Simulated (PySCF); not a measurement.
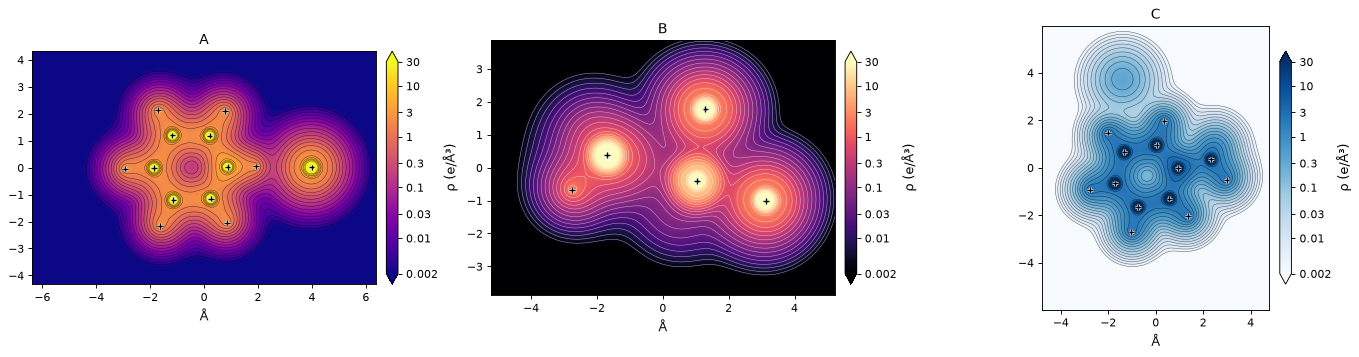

The electron density of 3 systems, each on a plane through atoms (crosses mark nuclei in the plane).

Method: PySCF 2.14.0, PBE0-D3(BJ)/def2-SVPD, SCF density, gas phase.

System 1: AsCl$_{4}$H$_{3}$Ti, the plane of atoms Cl1, Ti2 and As6. Geometry: PBE0-D3(BJ)/def2-SVP.

```tsv
atom	x (Å)	y (Å)	z (Å)
Cl	2.1204	-0.2162	0.5872
Ti	0.0909	0.1946	-0.1376
Cl	-0.2642	-0.0383	-2.2924
Cl	-1.0627	1.7245	0.9374
Cl	-0.9247	-1.5885	0.5829
As	1.3943	2.5392	-1.0799
H	2.0599	3.4692	-0.0894
H	0.5971	3.5870	-1.8257
H	2.5433	2.4338	-2.0588
```

System 2: C$_{5}$H$_{6}$N···HCl (SMILES c1cc[nH+]cc1.Cl) (charge +1), the plane of atoms C5, N4 and H10. Geometry: GFN2-xTB.

```xyz
14

C     0.7347    1.2589    0.0444
C    -0.6526    1.1664    0.0713
C    -1.2418   -0.0802   -0.0098
N    -0.4869   -1.1755   -0.1179
C     0.8464   -1.1185   -0.1466
C     1.4939    0.0986   -0.0634
H     1.2184    2.2218    0.1057
H    -1.2675    2.0484    0.1530
H    -2.3134   -0.2135    0.0100
H    -0.9493   -2.1085   -0.1669
H     1.3815   -2.0524   -0.2372
H     2.5713    0.1393   -0.0841
Cl   -1.8076   -4.0021   -0.0863
H    -1.7220   -4.2252   -1.3446
```

System 3: C$_{6}$H$_{8}$N···Cl$_{3}$Zn (SMILES C[n+]1ccccc1.[Cl][Zn-]([Cl])[Cl]), the plane of atoms C4, C5 and C6. Geometry: GFN2-xTB.

```tsv
atom	x (Å)	y (Å)	z (Å)
C	2.1890	-0.1084	-0.1781
N	0.7524	-0.0611	-0.1105
C	0.1113	1.1019	0.0433
C	-1.2518	1.1490	0.2174
C	-1.9754	-0.0415	0.2464
C	-1.2948	-1.2346	0.1032
C	0.0833	-1.2161	-0.0441
H	2.5095	-0.7823	-0.9707
H	2.6030	0.8825	-0.3465
H	2.5420	-0.5009	0.7818
H	0.7072	2.0020	0.0268
H	-1.7421	2.1010	0.3377
H	-3.0454	-0.0278	0.3817
H	-1.7866	-2.1941	0.1438
H	0.6287	-2.1390	-0.1617
Cl	-0.5890	-4.3378	0.9688
Zn	0.3293	-3.6668	2.9086
Cl	0.9403	-4.7111	4.7158
Cl	1.0312	-1.4947	2.5121
```

**Match each panel to its system.**

Panel A is system 2, C$_{5}$H$_{6}$N···HCl: the plane holds C, N, H and Cl. Cl13···H10 (2.08 Å): the density falls to about 0.22 e/Å³ on the way (by its geometry a hydrogen bond between the two molecules, with no shared pair). Panel B is system 1, AsCl$_{4}$H$_{3}$Ti: the plane holds Cl, Ti, As and H. Ti–Cl (2.17 Å): the density is about 0.7 e/Å³ at the midpoint. Panel C is system 3, C$_{6}$H$_{8}$N···Cl$_{3}$Zn: the plane holds C, N and H. C–N (1.34 Å): ρ is about 2.5 e/Å³ halfway.

Timing: 3 timed runs behind this (inputs of 9 to 19 atoms) needed 98 s to 5.5 min of wall time each, on one thread of Intel Xeon at 2.5 GHz or Intel Xeon at 2.7 GHz. The hosts were shared with other jobs.
